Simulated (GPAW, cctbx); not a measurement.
# Where the spherical-atom model fails for TiB

TiB, cubic, space group F4̄3m (No. 216), with a = 4.957 Å. X-ray intensities were simulated from a PBE density from GPAW (a 550 eV cutoff and 8 × 8 × 8 k-points), with known thermal motion and noise (60,000 counts for the strongest reflection, and 0.5 % on top), and then refined in cctbx with spherical atoms, as is usual. The goodness of fit tells how far the misfit exceeds the noise, for three ranges of the data; d is the spacing of the reflecting planes.

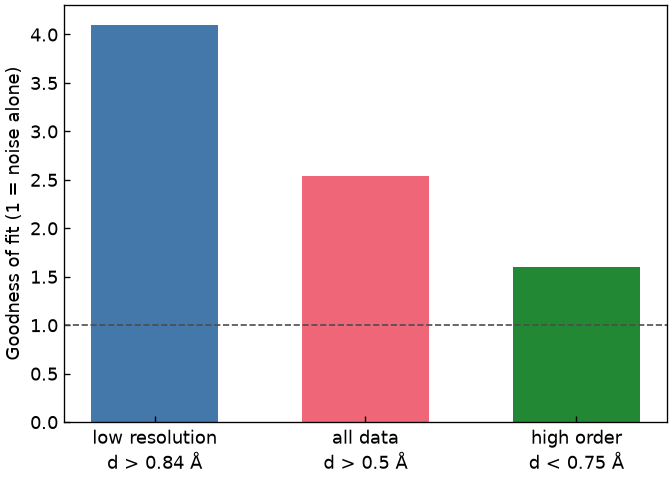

With the low-resolution data alone the goodness of fit is 4.1, with the high-order data 1.6. The misfit shrinks towards high angles but doesn't vanish. In all three fits the displacement parameters stay within 5 % or three standard uncertainties of the true ones.

| data | unique reflections | goodness of fit | R1 (%) |
| --- | --- | --- | --- |
| low resolution | 19 | 4.10 | 0.49 |
| all data | 70 | 2.54 | 0.37 |
| high order | 43 | 1.59 | 0.26 |

The run says nothing on whether this crystal structure is the stable one.

Measured cost of the runs behind these results (TiB), on shared hosts:

| program | run | level | atoms | k-mesh | cutoff | hardware | runs | wall time |
| --- | --- | --- | --- | --- | --- | --- | --- | --- |
| GPAW | SCF and density | PBE | 2 | 8×8×8 | 550 eV | 4 MPI ranks of Arm Neoverse V2 | 1 | 5 s |
| cctbx | simulated reflections | – | – | – | – | 1 thread of Arm Neoverse V2 | 1 | 0.24 s |
| cctbx | refinement | – | – | – | – | 1 thread of Arm Neoverse V2 | 3 | 0.41 to 0.43 s each |

Each time is that of one step. Some steps read the files of earlier runs, which need not all be listed here.
